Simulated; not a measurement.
# The band structure of 1T-CdF₂ monolayer

1T-CdF₂ monolayer, a = 3.533 Å in the plane. The plot shows bands computed with PBE (a plane-wave cutoff of 420 eV and 18 × 18 × 1 k-points). Zero is the top of the valence band.

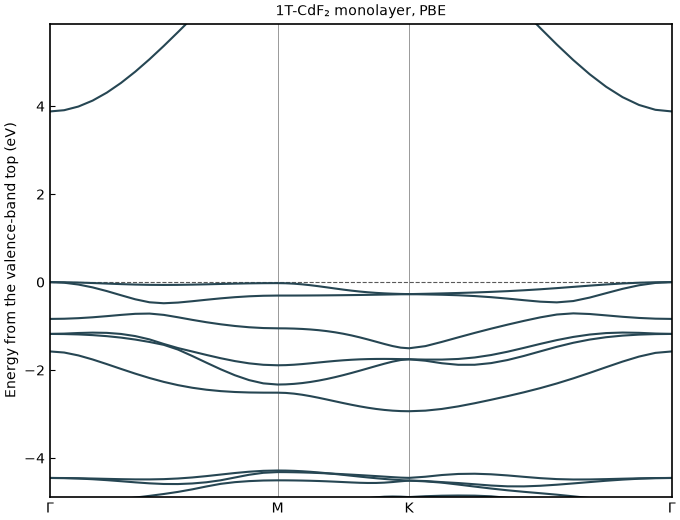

## Questions

1. Where on the path is the highest filled state?
2. Where is the bottom of the conduction band?
3. Is the gap on this path direct, and how large is it?

## Answers

1. At Γ.
2. At Γ.
3. Direct, 3.88 eV.

PBE as a rule gives too small a gap, so the measured one is probably larger. Spin–orbit coupling isn't included.

Run time: 13 s on 2 threads of Intel Xeon Platinum 8375C at 2.90GHz (Ice Lake), shared host (SCF, bands and DOS, PBE-D3(BJ), CdF2, 3 atoms, k-mesh 18×18×1, cutoff 420 eV).
